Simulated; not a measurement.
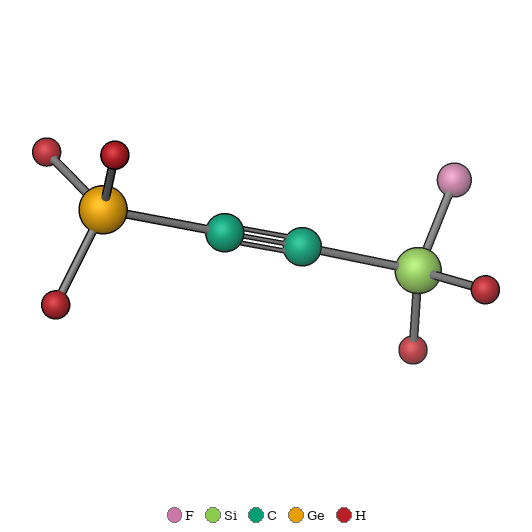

The picture shows the input geometry.

The calculation was set up as follows.

```yaml
crystal:
  periodic: [false, false, false]
  atoms:
    - {symbol: F, position_ang: [-1.240040, 2.273155, -2.099778]}
    - {symbol: Si, position_ang: [-0.177285, 1.085324, -2.184637]}
    - {symbol: C, position_ang: [-0.044579, 0.281928, -0.561336]}
    - {symbol: C, position_ang: [0.063488, -0.272604, 0.512684]}
    - {symbol: Ge, position_ang: [0.222120, -1.134777, 2.203988]}
    - {symbol: H, position_ang: [-0.656100, 0.111810, -3.189825]}
    - {symbol: H, position_ang: [1.128744, 1.664279, -2.567394]}
    - {symbol: H, position_ang: [0.783519, -2.541475, 1.972325]}
    - {symbol: H, position_ang: [-1.170260, -1.206623, 2.838317]}
    - {symbol: H, position_ang: [1.173494, -0.312116, 3.078656]}
basis:
  gaussian: {orbitals: "6-31G*"}
hamiltonian: {xc: {name: PBE}, dispersion: d3bj}
md: {timestep: 0.5 fs, n_steps: 50, ensemble: nvt_langevin, temperature: 700, initial_velocities: maxwell_boltzmann, friction: 0.01, seed: 385}
```

It was started with:

```sh
dft run in.yaml --threads 2 --pin off --events-out ev --progress --plain --max-ram 32768MiB --backend cpu
```

What the program printed (its end):

```
mean field -69240.84540827 eV, -2544.5541356232 hartree, gradient 1.1e-5 eV, S^2 0.000000; 1 other end points of the search recorded, 0 dependent functions left out
the calculation of the forces begins
reference -69240.84546017 eV, -2544.5541375305 hartree; 36, 36 occupied and 73, 73 virtual orbitals, 1239 factors
md step    50: t =    25.00 fs  T =   456.9 K  F+E_penalty+E_count = -69241.04347550 eV  E_kin = 0.590605 eV  (28 SCF iters)
Total energy: -69241.04352740 eV, -2544.5614163671 hartree
Atom 0 at    -1.377304     2.337673    -2.062110 Å, force     1.784691    -1.856616    -0.937272 eV/Å
Atom 1 at    -0.252947     1.042544    -2.272028 Å, force    -0.661161     0.862697     1.459015 eV/Å
Atom 2 at    -0.105406     0.361434    -0.569176 Å, force     0.124340    -1.375761     3.234952 eV/Å
Atom 3 at    -0.044332    -0.162947     0.596870 Å, force    -0.088478     1.102722    -3.570821 eV/Å
Atom 4 at     0.228608    -1.186587     2.186003 Å, force     0.084396    -0.265998    -0.144553 eV/Å
Atom 5 at    -0.703029    -0.164488    -3.060200 Å, force    -0.291193     0.592140    -0.244629 eV/Å
Atom 6 at     1.190290     1.390658    -2.675814 Å, force    -0.863440     0.350554    -0.086410 eV/Å
Atom 7 at     0.300599    -2.756764     1.910445 Å, force     0.044270     0.690848    -0.056749 eV/Å
Atom 8 at    -1.015068    -0.952233     3.079252 Å, force     0.149562     0.082108     0.174166 eV/Å
Atom 9 at     1.591540    -0.650617     2.734564 Å, force    -0.282988    -0.182694     0.172302 eV/Å
Dipole moment:     0.202037    -0.277103     0.011375 e Å
```

Self-consistency was reached.

Run time: the run behind this (10 atoms in its input) needed 2.4 min on 2 threads (processor not recorded). The program was a development build.
